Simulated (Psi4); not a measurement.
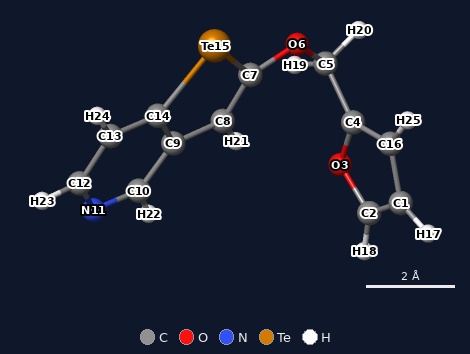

The input geometry (ball-and-stick view, seen at a tilt; atoms are numbered from 1 in the order of the input). Bond lengths as drawn: C–C 1.34 to 1.49 Å, C–H 1.07 to 1.10 Å, C–N 1.32 to 1.33 Å, C–O 1.34 to 1.42 Å and C–Te 2.10 to 2.11 Å.

**Property calculation of C₁₂H₉NO₂Te (charge −1)**

The run: property calculation of C₁₂H₉NO₂Te, charge −1, multiplicity 2. Method and program: B3LYP/def2-TZVP, UKS, dispersion D3(BJ)+ATM (Psi4 1.11).

The geometry is that of the parent species in another charge or spin state. The geometry comes from this level: GFN2-xTB.

The input (calc.in):
```
memory 3300 mb

molecule {
  -1 2
  C     -3.312310     1.165250     1.241920
  C     -3.106720     1.765910     0.040320
  O     -2.674190     0.874860    -0.867890
  C     -2.605140    -0.323850    -0.248390
  C     -2.125620    -1.505140    -1.028640
  O     -1.066520    -2.190790    -0.377360
  C      0.102600    -1.535580    -0.219110
  C      0.484450    -0.317650    -0.638870
  C      1.818840     0.085140    -0.310300
  C      2.404080     1.306100    -0.655940
  N      3.635900     1.640690    -0.338560
  C      4.367760     0.774960     0.347710
  C      3.906710    -0.467850     0.753330
  C      2.611320    -0.818440     0.419750
  Te     1.569490    -2.596270     0.853670
  C     -2.986080    -0.200120     1.055140
  H     -3.652150     1.627410     2.145420
  H     -3.225750     2.779300    -0.287220
  H     -1.815480    -1.176830    -2.028380
  H     -2.914660    -2.257620    -1.123500
  H     -0.151670     0.349450    -1.196570
  H      1.842150     2.042690    -1.216500
  H      5.373370     1.096760     0.582780
  H      4.544010    -1.136460     1.311790
  H     -3.024380    -0.981930     1.785390
}

set globals {
  basis def2-TZVP
  reference uks
  scf_type mem_df
}

e_tot, wfn = energy('b3lyp-d3bjatm', return_wfn=True)
oeprop(wfn, 'DIPOLE', 'MAYER_INDICES', 'NO_OCCUPATIONS', title='B3LYP-D3BJATM')
print_variables()
```

Machine: 1 thread of Intel Xeon (Granite Rapids), 192 GiB of memory available, shared host.

Run as:
```bash
psi4 calc.in calc.out -n 1
```

What the program printed:
```
Psi4 1.11 release

   => Loading Basis Set <=

    Name: DEF2-TZVP
    Role: ORBITAL
    Keyword: BASIS

    !!!  WARNING: ECP capability is in beta. Please check occupations closely.  !!!

   => B3LYP-D3(BJ)ATM: Empirical Dispersion <=

        s6 =       1.000000
        s8 =       1.988900
        a1 =       0.398100
        a2 =       4.421100
        s9 =       1.000000

         ---------------------------------------------------------
                                   SCF
                              UKS Reference
                        1 Threads,   3147 MiB Core
         ---------------------------------------------------------

  ==> Geometry <==

    Molecular point group: c1
    Full point group: C1

    Geometry (in Angstrom), charge = -1, multiplicity = 2:

       Center              X                  Y                   Z               Mass
    ------------   -----------------  -----------------  -----------------  -----------------
         C           -3.952607587259     2.180052889476     0.952244140929    12.000000000000
         C           -3.747017587259     2.780712889476    -0.249355859071    12.000000000000
         O           -3.314487587259     1.889662889476    -1.157565859071    15.994914619570
         C           -3.245437587259     0.690952889476    -0.538065859071    12.000000000000
         C           -2.765917587259    -0.490337110524    -1.318315859071    12.000000000000
         O           -1.706817587259    -1.175987110524    -0.667035859071    15.994914619570
         C           -0.537697587259    -0.520777110524    -0.508785859071    12.000000000000
         C           -0.155847587259     0.697152889476    -0.928545859071    12.000000000000
         C            1.178542412741     1.099942889476    -0.599975859071    12.000000000000
         C            1.763782412741     2.320902889476    -0.945615859071    12.000000000000
         N            2.995602412741     2.655492889476    -0.628235859071    14.003074004430
         C            3.727462412741     1.789762889476     0.058034140929    12.000000000000
         C            3.266412412741     0.546952889476     0.463654140929    12.000000000000
         C            1.971022412741     0.196362889476     0.130074140929    12.000000000000
         TE           0.929192412741    -1.581467110524     0.563994140929   129.906222748000
         C           -3.626377587259     0.814682889476     0.765464140929    12.000000000000
         H           -4.292447587259     2.642212889476     1.855744140929     1.007825032230
         H           -3.866047587259     3.794102889476    -0.576895859071     1.007825032230
         H           -2.455777587259    -0.162027110524    -2.318055859071     1.007825032230
         H           -3.554957587259    -1.242817110524    -1.413175859071     1.007825032230
         H           -0.791967587259     1.364252889476    -1.486245859071     1.007825032230
         H            1.201852412741     3.057492889476    -1.506175859071     1.007825032230
         H            4.733072412741     2.111562889476     0.293104140929     1.007825032230
         H            3.903712412741    -0.121657110524     1.022114140929     1.007825032230
         H           -3.664677587259     0.032872889476     1.495714140929     1.007825032230

  Running in c1 symmetry.

  Rotational constants: A =      0.01834  B =      0.00882  C =      0.00654 [cm^-1]
  Rotational constants: A =    549.87439  B =    264.34765  C =    195.94325 [MHz]
  Nuclear repulsion = 1222.113116970397641

  Charge       = -1
  Multiplicity = 2
  Electrons    = 129
  Nalpha       = 65
  Nbeta        = 64

  ==> Algorithm <==

  SCF Algorithm Type is MEM_DF.
  DIIS enabled.
  MOM disabled.
  Fractional occupation disabled.
  Guess Type is SAD.
  Energy threshold   = 1.00e-06
  Density threshold  = 1.00e-06
  Integral threshold = 1.00e-12

  ==> Primary Basis <==

  Basis Set: DEF2-TZVP
    Blend: DEF2-TZVP
    Number of shells: 217
    Number of basis functions: 569
    Number of Cartesian functions: 653
    Spherical Harmonics?: true
    Max angular momentum: 3

  Core potential: DEF2-TZVP
    Number of shells: 4
    Number of ECP primitives: 18
    Number of ECP core electrons: 28
    Max angular momentum: 3

  ==> DFT Potential <==

   => LibXC <=

    Version 7.1.2

   => Composite Functional: B3LYP-D3BJATM <=

    B3LYP-d3bjatm Hyb-GGA Exchange-Correlation Functional

    Deriv               =              1
    GGA                 =           TRUE
    Meta                =          FALSE

    Exchange Hybrid     =           TRUE
    MP2 Hybrid          =          FALSE

   => Exchange Functionals <=

    0.0800   Slater exchange
    0.7200         Becke 88

   => Exact (HF) Exchange <=

    0.2000               HF

   => Correlation Functionals <=

    0.1900   Vosko, Wilk & Nusair (VWN5_RPA)
    0.8100   Lee, Yang & Parr

   => LibXC Density Thresholds  <==

    XC_HYB_GGA_XC_B3LYP:  1.00E-15

   => Molecular Quadrature <=

    Radial Scheme          =       TREUTLER
    Pruning Scheme         =           NONE
    Nuclear Scheme         =       TREUTLER

    Blocking Scheme        =         OCTREE
    BS radius alpha        =              1
    Pruning alpha          =              1
    Radial Points          =             75
    Spherical Points       =            302
    Total Points           =         520303
    Total Blocks           =           3773
    Max Points             =            256
    Max Functions          =            453
    Weights Tolerance      =       1.00E-15

   => Loading Basis Set <=

    Name: (DEF2-TZVP AUX)
    Role: JKFIT
    Keyword: DF_BASIS_SCF

  ==> Integral Setup <==

  DFHelper Memory: AOs need 2.923 GiB; user supplied 2.075 GiB.

RuntimeError:
Fatal Error: SCF_SUBTYPE=INCORE was specified, but there is not enough memory to do in-core! Increase the amount of memory allocated to Psi4 or allow for out-of-core to be used.

Printing out the relevant lines from the Psithon --> Python processed input file:
    """)
    core.IO.set_default_namespace("")
    core.set_global_option("BASIS", "def2-TZVP")
    core.set_global_option("REFERENCE", "uks")
    core.set_global_option("SCF_TYPE", "mem_df")
--> e_tot, wfn = energy('b3lyp-d3bjatm', return_wfn=True)
    oeprop(wfn, 'DIPOLE', 'MAYER_INDICES', 'NO_OCCUPATIONS', title='B3LYP-D3BJATM')
    print_variables()

!----------------------------------------------------------------------------------!
!                                                                                  !
! Fatal Error: SCF_SUBTYPE=INCORE was specified, but there is not enough memory to !
!     do in-core! Increase the amount of memory allocated to Psi4 or allow for     !
!     out-of-core to be used.                                                      !
!                                                                                  !
!----------------------------------------------------------------------------------!

    Psi4 run time: 0:00:04.27
```

Outcome:

| quantity | value |
| --- | --- |
| outcome | refused by the program |

Diagnosis:

The program refused the input: “Fatal Error: SCF_SUBTYPE=INCORE was specified, but there is not enough memory to do in-core! Increase the amount of memory allocated to Psi4 or allow for out-of-core to be used.”

Run time: the Psi4 run behind this (25 atoms in its input) lasted 5.1 s of wall time on one thread of Intel Xeon 6975P-C (Granite Rapids). The machine was shared with other jobs, which can slow a run.
